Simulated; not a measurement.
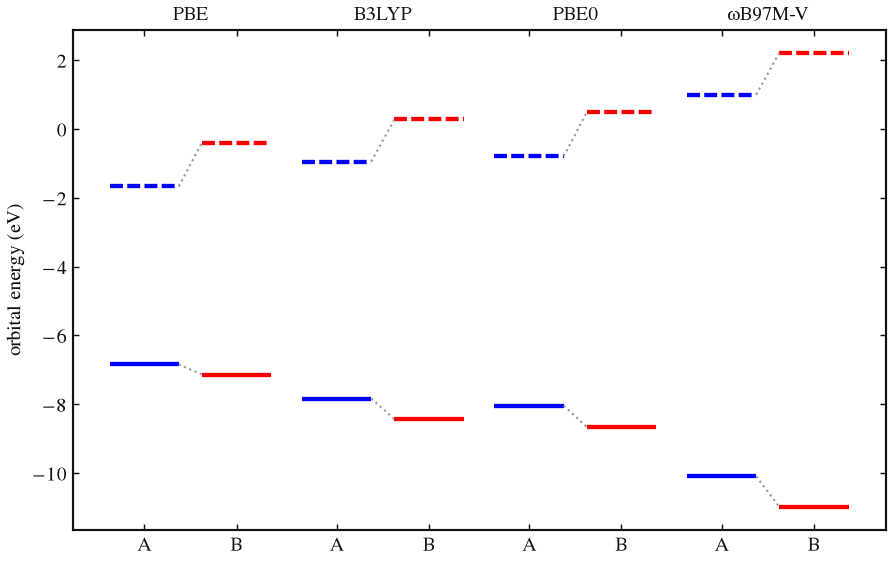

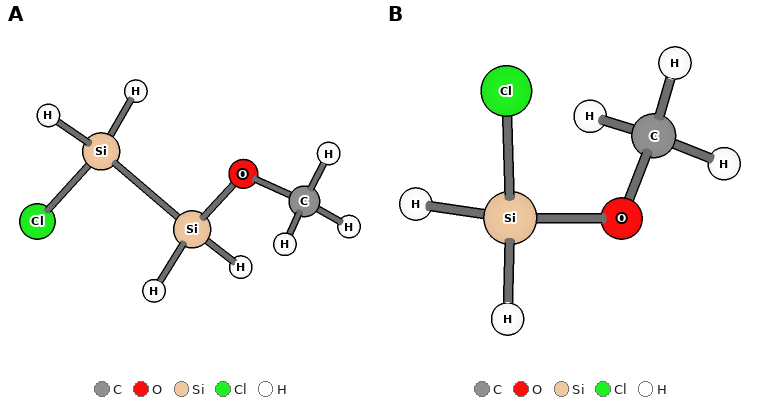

One change: A, CH₇ClOSi₂ (SMILES CO[SiH2][SiH2]Cl), becomes B, CH₅ClOSi (SMILES CO[SiH2]Cl). SiH₂Cl (bound through Si) on Si is replaced by Cl. HOMO (solid) and LUMO (dashed) computed in def2-TZVPP at PBE0-D4/def2-TZVP geometries, both minima by their frequencies, gas phase. Empty levels above zero depend strongly on the basis.

Question: What does the change do to HOMO and LUMO?

Answer: PBE: the HOMO falls by 0.30 eV, the LUMO rises by 1.27 eV, and the separation goes from 5.17 to 6.74 eV. B3LYP: the HOMO falls by 0.60 eV, the LUMO rises by 1.22 eV, and the separation goes from 6.89 to 8.71 eV. PBE0: the HOMO falls by 0.62 eV, the LUMO rises by 1.28 eV, and the separation goes from 7.25 to 9.15 eV. ωB97M-V: the HOMO falls by 0.89 eV, the LUMO rises by 1.22 eV, and the separation goes from 11.09 to 13.20 eV.

Question: Do the functionals agree on the effect?

Answer: They agree on the direction for both levels; the HOMO shift lies between −0.89 and −0.30 eV and the LUMO shift between 1.22 and 1.28 eV, while the separations themselves differ by up to 6.5 eV between functionals.

Known limits of this run: one conformer of each flexible molecule.
